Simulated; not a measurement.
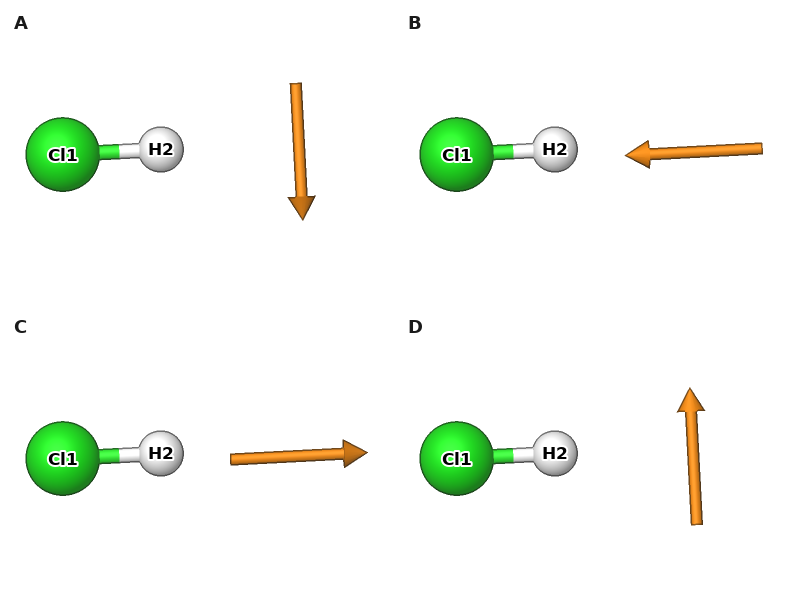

The same molecule four times, each with an arrow. The computed structure is the end point of a PBE0-D4/def2-TZVP optimisation. Method: RKS PBE0-D4/def2-TZVP.

> Which arrow points along the dipole moment, from the negative to the positive end?

C. The dipole moment is 1.26 D; it points from the side of Cl1 to the side of H2 (the outermost atoms at the two ends).

Timing: the PBE0-D4/def2-TZVP vibrational analysis behind this (2 atoms in its input) needed 1.4 s (wall time) on 2 threads of Arm Neoverse V2. The host was shared, and the program was a development build.
